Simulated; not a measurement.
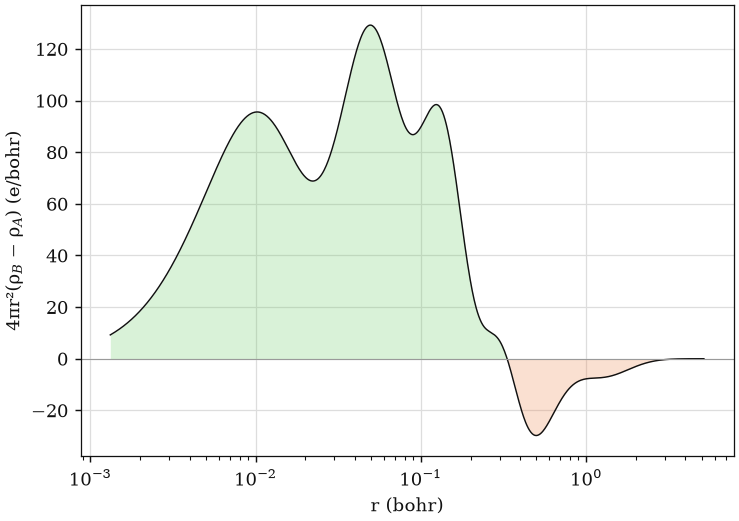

Two nuclei with the same 36 electrons, [Kr], were computed: Np⁵⁷⁺; Sr²⁺. Method: non-relativistic Kohn-Sham, exchange-only B88, spin-polarised, spherical densities, point nucleus; computed with the in-house radial solver.

The plot shows the radial density of run B less that of run A; on the logarithmic r axis, areas aren't charges.

> Assign A and B and describe the change of the density.

A is Sr²⁺; B is Np⁵⁷⁺. B holds 18 electrons more than A where the difference is positive (most at r = 0.050 bohr) and 18 electrons fewer where it is negative (most at r = 0.50 bohr), with no net change. The larger nuclear charge draws every shell in.

Run times: of two timed runs behind this, the shorter took 0.23 s of wall time and the longer 0.25 s, on one thread (processor not recorded).
